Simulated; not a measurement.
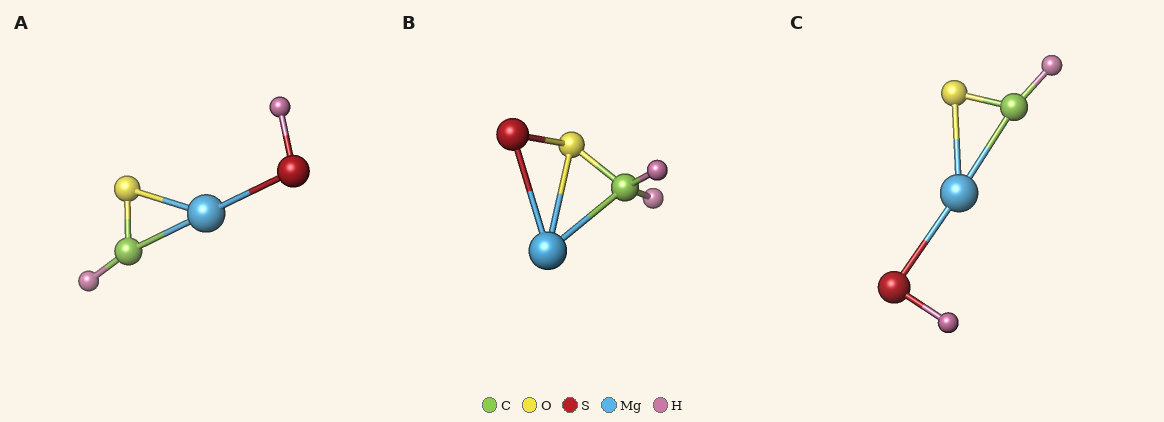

3 stationary structures of one formula. Geometries: PBE-D4/def2-SVP. Electronic energies: PBE-D4/def2-SVP, without zero-point energy. No frequency run is at hand to confirm each as a minimum.

**Rank them by energy, lowest first.**

C is lowest (Cs); A lies 0.005 eV above it (Cs), B lies 1.707 eV above it (C1).

Cost: 3 timed runs behind this (inputs of 6 atoms) needed 12 to 45 s of wall time each, on 2 threads of Arm Neoverse V1. The hosts were shared, and the program was a development build.
